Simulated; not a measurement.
# SiH₄SeS₂: geometry optimisation

Aim: relax SiH₄SeS₂ at this level.

Program: an electronic-structure code. Level of theory: RKS PBE-D4/def2-SVP. These are calculated values, not measurements.

### Step 1. The system as given

SMILES `SS[SiH2][SeH]`, 8 atoms, charge 0, spin multiplicity 1.

Atoms are counted from 1 here; the program's logs count them from 0.

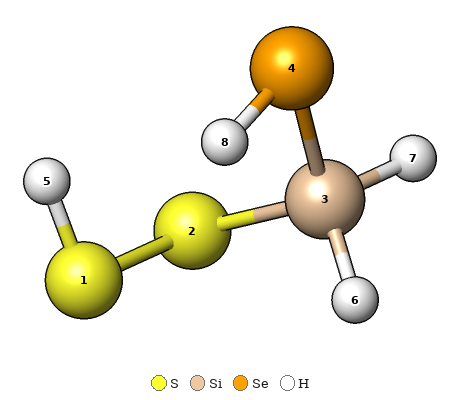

As it starts; sulfur yellow, silicon light orange, selenium orange, hydrogen white; atoms are numbered from 1 in the order of the file.

Coordinates:

```mol
H4S2SeSi
  3D, bonds by distance, orders not assigned

  8  7  0  0  0  0  0  0  0  0999 V2000
   -1.1486    0.4441   -1.9044 S   0  0
   -0.3594    1.7759   -0.4627 S   0  0
    0.9226    0.3332    0.5404 Si  0  0
   -0.2171   -1.4138    1.5024 Se  0  0
   -2.1740   -0.0377   -1.1361 H   0  0
    1.9282   -0.2003   -0.4365 H   0  0
    1.5726    1.0808    1.6701 H   0  0
   -0.4323   -2.0390    0.1709 H   0  0
  1  2  8  0
  1  5  8  0
  2  3  8  0
  3  4  8  0
  3  6  8  0
  3  7  8  0
  4  8  8  0
M  END
```

### Step 2. Relaxation

input.yaml reads:

```yaml
crystal:
  periodic: [false, false, false]
  atoms:
    - { symbol: S, position_ang: [-1.148568, 0.444077, -1.904355] }
    - { symbol: S, position_ang: [-0.359413, 1.775875, -0.462674] }
    - { symbol: Si, position_ang: [0.922596, 0.33322, 0.540417] }
    - { symbol: Se, position_ang: [-0.217098, -1.413823, 1.502381] }
    - { symbol: H, position_ang: [-2.174028, -0.037742, -1.136067] }
    - { symbol: H, position_ang: [1.928236, -0.200336, -0.436513] }
    - { symbol: H, position_ang: [1.572637, 1.080753, 1.670124] }
    - { symbol: H, position_ang: [-0.432263, -2.039023, 0.170887] }
basis:
  gaussian: { orbitals: def2-SVP }
hamiltonian:
  xc: pbe
  dispersion: d4
output:
  forces: true
relax:
  f_tol: 0.003
  max_steps: 120
```

Run with:

```sh
> dft run input.yaml --threads 1 --pin off --max-ram 2560MiB --backend cpu --events-out ev --progress --plain --runs-dir out
```

The log of the run:

```text
Warning: RAYON_NUM_THREADS=1 ignored (pool sized by the plan → 1); use --threads N
The last accepted step is kept in <dir> (removed where the run ends without a failure and the disk answers)
Engine: dft, aarch64-unknown-linux-gnu
Functional definition: PBE
  parameter kappa = 0.804
  parameter beta = 0.06672455060314922
  exchange = pbe_x(kappa = kappa, mu = beta*pi^2/3)
  correlation = pbe_c(beta = beta)
1184 factors; their error is unknown
mean field evaluation 1: about -94923.3255 eV, gradient 1.5e1 eV
mean field evaluation 2: about -94923.8389 eV, gradient 7.9e0 eV
mean field evaluation 4: about -94924.0294 eV, gradient 9.7e-1 eV
mean field evaluation 8: about -94923.8725 eV, gradient 1.2e-1 eV
mean field evaluation 16: about -94923.8725 eV, gradient 1.5e-5 eV
mean field -94923.87250425 eV, -3488.3879728194 hartree, gradient 1.5e-5 eV, S^2 0.000000; 0 other end points of the search recorded, 0 dependent functions left out
the calculation of the forces begins
reference -94923.87253354 eV, -3488.3879738960 hartree; 42, 42 occupied and 64, 64 virtual orbitals, 1184 factors
relax step   1: F+E_penalty+E_count = -94924.15790709 eV  Δ(F+E_penalty+E_count) = +0.000e0 eV  max|allowed force component| = 1.178e-2 eV/Å  Δτ_max = 0.0000 Å  (26 SCF iters, accepted)
these checks for a lower state are left out or cut short: starts, cluster_reference, orbital_swaps, neighbouring_geometries, increment
1184 factors; their error is unknown
mean field -94923.87253754 eV, -3488.3879740427 hartree, gradient 1.5e-5 eV, S^2 0.000000; 0 other end points of the search recorded, 0 dependent functions left out
the calculation of the forces begins
reference -94923.87256685 eV, -3488.3879751198 hartree; 42, 42 occupied and 64, 64 virtual orbitals, 1184 factors
relax step   2: F+E_penalty+E_count = -94924.15792876 eV  Δ(F+E_penalty+E_count) = -2.168e-5 eV  max|allowed force component| = 5.376e-3 eV/Å  Δτ_max = 0.0042 Å  (22 SCF iters, accepted)
these checks for a lower state are left out or cut short: starts, cluster_reference, orbital_swaps, neighbouring_geometries, increment
1184 factors; their error is unknown
mean field -94923.87260360 eV, -3488.3879764707 hartree, gradient 5.7e-5 eV, S^2 0.000000; 0 other end points of the search recorded, 0 dependent functions left out
the calculation of the forces begins
reference -94923.87263292 eV, -3488.3879775480 hartree; 42, 42 occupied and 64, 64 virtual orbitals, 1184 factors
relax step   3: F+E_penalty+E_count = -94924.15793941 eV  Δ(F+E_penalty+E_count) = -1.065e-5 eV  max|allowed force component| = 1.547e-3 eV/Å  Δτ_max = 0.0034 Å  (19 SCF iters, accepted)
these checks for a lower state are left out or cut short: starts, cluster_reference, orbital_swaps, neighbouring_geometries, increment
1184 factors; their error is unknown
mean field -94923.87265830 eV, -3488.3879784805 hartree, gradient 3.6e-5 eV, S^2 0.000000; 0 other end points of the search recorded, 0 dependent functions left out
the calculation of the forces begins
reference -94923.87268762 eV, -3488.3879795581 hartree; 42, 42 occupied and 64, 64 virtual orbitals, 1184 factors
relax step   4: F+E_penalty+E_count = -94924.15794202 eV  Δ(F+E_penalty+E_count) = -2.605e-6 eV  max|allowed force component| = 1.857e-3 eV/Å  Δτ_max = 0.0025 Å  (19 SCF iters, accepted)
1184 factors; their error is unknown
mean field evaluation 32: about -94924.0325 eV, gradient 9.8e-2 eV
mean field -94923.87265830 eV, -3488.3879784805 hartree, gradient 3.6e-5 eV, S^2 0.000000; 1 other end points of the search recorded, 0 dependent functions left out
the calculation of the forces begins
reference -94923.87268762 eV, -3488.3879795581 hartree; 42, 42 occupied and 64, 64 virtual orbitals, 1184 factors
Total energy: -94924.15797134 eV, -3488.3984635415 hartree
Atom 0 at    -1.148216     0.442903    -1.904300 Å, force    -0.000699     0.000639     0.001857 eV/Å
Atom 1 at    -0.359156     1.775151    -0.462363 Å, force     0.000398    -0.000188    -0.001127 eV/Å
Atom 2 at     0.922562     0.332011     0.540468 Å, force    -0.000261     0.000102     0.000912 eV/Å
Atom 3 at    -0.216243    -1.414516     1.503627 Å, force    -0.000339    -0.000412    -0.000267 eV/Å
Atom 4 at    -2.180561    -0.030961    -1.139703 Å, force     0.000835     0.000212    -0.000612 eV/Å
Atom 5 at     1.929271    -0.200675    -0.436252 Å, force    -0.000150    -0.000026     0.000160 eV/Å
Atom 6 at     1.571807     1.081789     1.669867 Å, force    -0.000344     0.000068    -0.001041 eV/Å
Atom 7 at    -0.427365    -2.042699     0.172857 Å, force     0.000560    -0.000395     0.000118 eV/Å
Dipole moment:    -0.033539    -0.177156    -0.004556 e Å
```

Run time: 18 s. Hardware: 1 thread of Arm Neoverse V2, shared host; peak memory 0.15 GiB.

The steps of the relaxation:

```
step  energy from step 1 (eV)  largest force component (eV/Å)
   1                   0.0000                          0.0118
   2                   0.0000                          0.0054
   3                   0.0000                          0.0015
   4                   0.0000                          0.0019
```

Bond lengths before and after, largest changes first:

```
   bond  before (Å)  after (Å)  change (Å)
 Si3–H7       1.503      1.503      +0.001
  S1–S2       2.115      2.116      +0.000
Si3–Se4       2.297      2.297      -0.000
  S1–H5       1.369      1.369      +0.000
 Si3–H6       1.500      1.500      +0.000
 S2–Si3       2.175      2.175      +0.000
 Se4–H8       1.487      1.487      +0.000
```

### Step 3. What came out

```
             quantity      value
        energy gained  0.0000 eV
root mean square move    0.004 Å
        dipole moment     0.87 D
```

What this shows: Bond lengths: S1–S2 2.116 Å, S1–H5 1.369 Å, S2–Si3 2.175 Å, Si3–Se4 2.297 Å, Si3–H6 1.500 Å, Si3–H7 1.503 Å, Se4–H8 1.487 Å. Angles: S2–S1–H5 96.8°, S1–S2–Si3 96.7°, S2–Si3–Se4 113.9°, S2–Si3–H6 109.3°, S2–Si3–H7 105.7°, Se4–Si3–H6 109.6°, Se4–Si3–H7 106.2°, H6–Si3–H7 112.1°, Si3–Se4–H8 90.9°. No frequencies were computed here.
